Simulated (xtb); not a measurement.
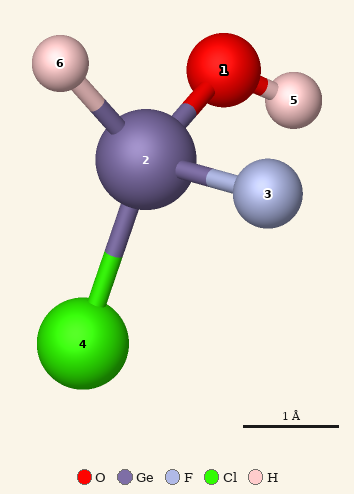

*The starting structure (ball-and-stick view, seen at a tilt; atoms are numbered from 1 in the order of the input). Sticks mark near contacts.*

Bond lengths as drawn: Cl–Ge 2.16 Å, F–Ge 1.77 Å, Ge–H 1.56 Å, Ge–O 1.72 Å and H–O 0.93 Å.

## Geometry relaxation, with input and output: GeH2ClOF (part 1 of 2)

The run: geometry relaxation of GeH2ClOF, SMILES [OH][GeH]([F])[Cl]. Method and program: GFN2-xTB (xtb 6.7.1).

The input (geom.xyz)
```
6

O      0.22842     1.29253    -0.52258
Ge    -0.17619    -0.13360     0.34810
F      1.37275    -0.98425     0.43972
Cl    -1.47790    -1.49862    -0.70191
H      0.59178     1.27432    -1.38377
H     -0.40630     0.33907     1.81395
```

File detailed.inp
```
$chrg 0
$spin 0
$end
```

Run on 1 thread of Intel Xeon @ 2.60GHz (Ice Lake), 24 GiB of memory available, shared host.

Launch command:
```bash
xtb geom.xyz -o normal -I detailed.inp --gfn 2 | tee xtb.out
```

Output
```
* xtb version 6.7.1
   ID    Z sym.   atoms
    1    8 O      1
    2   32 Ge     2
    3    9 F      3
    4   17 Cl     4
    5    1 H      5, 6

           -------------------------------------------------
          |                Calculation Setup                |
           -------------------------------------------------

          program call               : xtb geom.xyz -o normal -I detailed.inp --gfn 2
          coordinate file            : geom.xyz
          omp threads                :                     1

           -------------------------------------------------
          |                 G F N 2 - x T B                 |
           -------------------------------------------------

      * Hamiltonian:
        H0-scaling (s, p, d)           1.850000    2.230000    2.230000
        zeta-weighting                 0.500000
      * Dispersion:
        s8                             2.700000
        a1                             0.520000
        a2                             5.000000
        s9                             5.000000
      * Repulsion:
        kExp                           1.500000    1.000000
        rExp                           1.000000
      * Coulomb:
        alpha                          2.000000
        third order                    shell-resolved
        anisotropic                    true
        a3                             3.000000
        a5                             4.000000
        cn-shift                       1.200000
        cn-exp                         4.000000
        max-rad                        5.000000

          ...................................................
          :                      SETUP                      :
          :.................................................:
          :  # basis functions                  30          :
          :  # atomic orbitals                  28          :
          :  # shells                           12          :
          :  # electrons                        26          :
          :  max. iterations                   250          :
          :  Hamiltonian                  GFN2-xTB          :
          :  restarted?                      false          :
          :  GBSA solvation                  false          :
          :  PC potential                    false          :
          :  electronic temp.          300.0000000     K    :
          :  accuracy                    1.0000000          :
          :  -> integral cutoff          0.2500000E+02      :
          :  -> integral neglect         0.1000000E-07      :
          :  -> SCF convergence          0.1000000E-05 Eh   :
          :  -> wf. convergence          0.1000000E-03 e    :
          :  Broyden damping             0.4000000          :
          :  net charge                          0          :
          :  unpaired electrons                  0          :
          ...................................................

 iter      E             dE          RMSdq      gap      omega  full diag
   1    -15.9651635 -0.159652E+02  0.922E+00    4.88       0.0  T
   2    -15.8896402  0.755233E-01  0.985E+00    7.50       1.0  T
   3    -16.4415483 -0.551908E+00  0.381E+00    6.21       1.0  T
   4    -16.4444191 -0.287076E-02  0.875E-01    5.91       1.0  T
   5    -16.4441206  0.298453E-03  0.657E-01    5.84       1.0  T
   6    -16.4452936 -0.117299E-02  0.179E-01    5.99       1.0  T
   7    -16.4453602 -0.665970E-04  0.634E-02    5.97       1.0  T
   8    -16.4453662 -0.603459E-05  0.332E-02    5.96       1.2  T
   9    -16.4453689 -0.266888E-05  0.204E-02    5.97       2.0  T
  10    -16.4453697 -0.825596E-06  0.815E-03    5.97       5.0  T
  11    -16.4453698 -0.257477E-07  0.315E-03    5.97      12.9  T
  12    -16.4453698 -0.440401E-07  0.182E-03    5.97      22.4  T
  13    -16.4453698 -0.832316E-08  0.619E-04    5.97      66.0  T
  14    -16.4453698 -0.986766E-10  0.234E-04    5.97     174.4  T

   *** convergence criteria satisfied after 14 iterations ***

         #    Occupation            Energy/Eh            Energy/eV
      -------------------------------------------------------------
         1        2.0000           -1.0666683             -29.0255
       ...           ...                  ...                  ...
         7        2.0000           -0.5153481             -14.0233
         8        2.0000           -0.4983666             -13.5612
         9        2.0000           -0.4869637             -13.2510
        10        2.0000           -0.4816676             -13.1068
        11        2.0000           -0.4687197             -12.7545
        12        2.0000           -0.4560132             -12.4087
        13        2.0000           -0.4545690             -12.3695 (HOMO)
        14                         -0.2351330              -6.3983 (LUMO)
        15                         -0.1257862              -3.4228
        16                         -0.0837192              -2.2781
        17                         -0.0351579              -0.9567
        18                          0.0005545               0.0151
       ...                                ...                  ...
        28                          0.9091601              24.7395
      -------------------------------------------------------------
                  HL-Gap            0.2194361 Eh            5.9712 eV
             Fermi-level           -0.3448510 Eh           -9.3839 eV

 SCC (total)                   0 d,  0 h,  0 min,  0.005 sec
 SCC setup                      ...        0 min,  0.000 sec (  1.186%)
 Dispersion                     ...        0 min,  0.000 sec (  0.393%)
 classical contributions        ...        0 min,  0.000 sec (  0.183%)
 integral evaluation            ...        0 min,  0.001 sec ( 16.179%)
 iterations                     ...        0 min,  0.002 sec ( 52.327%)
 molecular gradient             ...        0 min,  0.001 sec ( 28.058%)
 printout                       ...        0 min,  0.000 sec (  1.479%)

         :::::::::::::::::::::::::::::::::::::::::::::::::::::
         ::                     SUMMARY                     ::
         :::::::::::::::::::::::::::::::::::::::::::::::::::::
         :: total energy             -16.410516881618 Eh    ::
         :: gradient norm              0.039626748831 Eh/a0 ::
         :: HOMO-LUMO gap              5.971159097392 eV    ::
         ::.................................................::
         :: SCC energy               -16.445368617877 Eh    ::
         :: -> isotropic ES            0.025351668892 Eh    ::
         :: -> anisotropic ES         -0.000403313215 Eh    ::
         :: -> anisotropic XC         -0.000952241224 Eh    ::
         :: -> dispersion             -0.003143539174 Eh    ::
         :: repulsion energy           0.034851736259 Eh    ::
         :: add. restraining           0.000000000000 Eh    ::
         :: total charge              -0.000000000000 e     ::
         :::::::::::::::::::::::::::::::::::::::::::::::::::::

      -----------------------------------------------------------
     |                   =====================                   |
     |                        A N C O P T                        |
     |                   =====================                   |
     |               Approximate Normal Coordinate               |
     |                Rational Function Optimizer                |
      -----------------------------------------------------------
      -----------------------------------------------------------
     |                   =====================                   |
     |                        A N C O P T                        |
     |                   =====================                   |
     |               Approximate Normal Coordinate               |
     |                Rational Function Optimizer                |
      -----------------------------------------------------------

          ...................................................
          :                      SETUP                      :
          :.................................................:
          :   optimization level            normal          :
          :   max. optcycles                   200          :
          :   ANC micro-cycles                  20          :
          :   degrees of freedom                12          :
          :.................................................:
          :   RF solver                   davidson          :
          :   write xtbopt.log                true          :
          :   linear?                        false          :
          :   energy convergence         0.5000000E-05 Eh   :
          :   grad. convergence          0.1000000E-02 Eh/α :
          :   maxmium RF displ.          1.0000000          :
          :   Hlow (freq-cutoff)         0.1000000E-01      :
          :   Hmax (freq-cutoff)         5.0000000          :
          :   S6 in model hess.         20.0000000          :
          ...................................................

generating ANC from exact Hessian ...
Using Lindh-Hessian (1995)
 Shifting diagonal of input Hessian by    4.0635616345283086E-003
 Lowest  eigenvalues of input Hessian
    0.000000    0.000000    0.000000    0.000000    0.000000    0.000000
    0.010000    0.012923    0.022725    0.025072    0.029351    0.067734
    0.134884    0.222580    0.412298    0.849777    1.027761    1.565027
 Highest eigenvalues
    0.134884    0.222580    0.412298    0.849777    1.027761    1.565027

........................................................................
.............................. CYCLE    1 ..............................
........................................................................

 iter      E             dE          RMSdq      gap      omega  full diag
   1    -16.4453698 -0.164454E+02  0.511E-05    5.97       0.0  T
   2    -16.4453698  0.348166E-12  0.323E-05    5.97    1262.6  T
   3    -16.4453698 -0.541434E-11  0.140E-05    5.97    2908.6  T
     SCC iter.                  ...        0 min,  0.001 sec
     gradient                   ...        0 min,  0.001 sec
 * total energy  :   -16.4105169 Eh     change       -0.1106066E-09 Eh
   gradient norm :     0.0396267 Eh/α   predicted     0.0000000E+00 (-100.00%)
   displ. norm   :     0.2878069 α      lambda       -0.5746453E-02
   maximum displ.:     0.1815239 α      in ANC's #2, #7, #6, ...

........................................................................
.............................. CYCLE    2 ..............................
........................................................................

 iter      E             dE          RMSdq      gap      omega  full diag
   1    -16.4492382 -0.164492E+02  0.115E+00    7.07       0.0  T
   2    -16.4493000 -0.617434E-04  0.686E-01    7.07       1.0  T
   3    -16.4489435  0.356476E-03  0.296E-01    7.12       1.0  T
   4    -16.4492575 -0.314001E-03  0.138E-01    7.06       1.0  T
   5    -16.4493670 -0.109502E-03  0.583E-02    7.07       1.0  T
   6    -16.4493716 -0.462457E-05  0.389E-02    7.06       1.0  T
   7    -16.4493757 -0.402727E-05  0.115E-02    7.06       3.6  T
   8    -16.4493759 -0.216150E-06  0.400E-03    7.06      10.2  T
   9    -16.4493759 -0.439537E-07  0.192E-03    7.06      21.2  T
  10    -16.4493759 -0.459247E-08  0.108E-03    7.06      37.8  T
  11    -16.4493759 -0.238939E-08  0.382E-04    7.06     106.8  T
  12    -16.4493759 -0.186628E-09  0.903E-05    7.06     452.1  T
     SCC iter.                  ...        0 min,  0.002 sec
     gradient                   ...        0 min,  0.001 sec
 * total energy  :   -16.4138037 Eh     change       -0.3286803E-02 Eh
   gradient norm :     0.0123037 Eh/α   predicted    -0.3111227E-02 (  -5.34%)
   displ. norm   :     0.0934795 α      lambda       -0.5984277E-03
   maximum displ.:     0.0510613 α      in ANC's #2, #7, #4, ...

........................................................................
.............................. CYCLE    3 ..............................
........................................................................

 iter      E             dE          RMSdq      gap      omega  full diag
   1    -16.4508226 -0.164508E+02  0.539E-01    7.29       0.0  T
   2    -16.4508303 -0.763400E-05  0.306E-01    7.28       1.0  T
   3    -16.4507742  0.560382E-04  0.924E-02    7.30       1.0  T
   4    -16.4508205 -0.462491E-04  0.634E-02    7.27       1.0  T
   5    -16.4508380 -0.175481E-04  0.130E-02    7.28       3.1  T
   6    -16.4508383 -0.267850E-06  0.826E-03    7.28       4.9  T
   7    -16.4508384 -0.133679E-06  0.298E-03    7.28      13.7  T
   8    -16.4508384 -0.214578E-07  0.111E-03    7.28      36.6  T
   9    -16.4508384 -0.927233E-09  0.682E-04    7.28      59.9  T
  10    -16.4508384 -0.115325E-08  0.321E-04    7.28     127.2  T
     SCC iter.                  ...        0 min,  0.001 sec
     gradient                   ...        0 min,  0.001 sec
 * total energy  :   -16.4140395 Eh     change       -0.2358593E-03 Eh
   gradient norm :     0.0056280 Eh/α   predicted    -0.3018292E-03 (  27.97%)
   displ. norm   :     0.0488118 α      lambda       -0.1127032E-03
   maximum displ.:     0.0437039 α      in ANC's #2, #8, #3, ...

........................................................................
.............................. CYCLE    4 ..............................
........................................................................

 iter      E             dE          RMSdq      gap      omega  full diag
   1    -16.4505111 -0.164505E+02  0.295E-01    7.22       0.0  T
   2    -16.4505182 -0.707103E-05  0.157E-01    7.21       1.0  T
   3    -16.4505187 -0.467944E-06  0.559E-02    7.20       1.0  T
   4    -16.4505175  0.116570E-05  0.186E-02    7.21       2.2  T
   5    -16.4505192 -0.172759E-05  0.905E-03    7.21       4.5  T
   6    -16.4505194 -0.185760E-06  0.257E-03    7.21      15.9  T
   7    -16.4505194 -0.728851E-08  0.166E-03    7.21      24.5  T
   8    -16.4505194 -0.196168E-08  0.718E-04    7.21      56.8  T
   9    -16.4505194 -0.123226E-08  0.392E-04    7.21     104.3  T
     SCC iter.                  ...        0 min,  0.001 sec
     gradient                   ...        0 min,  0.001 sec
 * total energy  :   -16.4140935 Eh     change       -0.5398357E-04 Eh
   gradient norm :     0.0028247 Eh/α   predicted    -0.5648403E-04 (   4.63%)
   displ. norm   :     0.0194154 α      lambda       -0.2215620E-04
   maximum displ.:     0.0125254 α      in ANC's #1, #3, #2, ...

........................................................................
.............................. CYCLE    5 ..............................
........................................................................

 iter      E             dE          RMSdq      gap      omega  full diag
   1    -16.4505022 -0.164505E+02  0.911E-02    7.21       0.0  T
   2    -16.4505024 -0.172745E-06  0.546E-02    7.21       1.0  T
   3    -16.4505016  0.750304E-06  0.157E-02    7.21       2.6  T
   4    -16.4505017 -0.134772E-06  0.108E-02    7.20       3.8  T
   5    -16.4505024 -0.703380E-06  0.136E-03    7.21      30.0  T
   6    -16.4505024 -0.152662E-08  0.936E-04    7.21      43.6  T
   7    -16.4505024 -0.139892E-08  0.531E-04    7.21      76.9  T
     SCC iter.                  ...        0 min,  0.001 sec
     gradient                   ...        0 min,  0.001 sec
 * total energy  :   -16.4141090 Eh     change       -0.1547529E-04 Eh
   gradient norm :     0.0016815 Eh/α   predicted    -0.1108254E-04 ( -28.39%)
   displ. norm   :     0.0256000 α      lambda       -0.1774411E-04
   maximum displ.:     0.0123412 α      in ANC's #7, #1, #8, ...

........................................................................
.............................. CYCLE    6 ..............................
........................................................................
```

Time and hardware: the xtb run behind this (6 atoms in its input) needed 0.06 s of wall time on one thread of Intel Xeon at 2.6 GHz (Ice Lake). The machine was shared, so the time is rough.
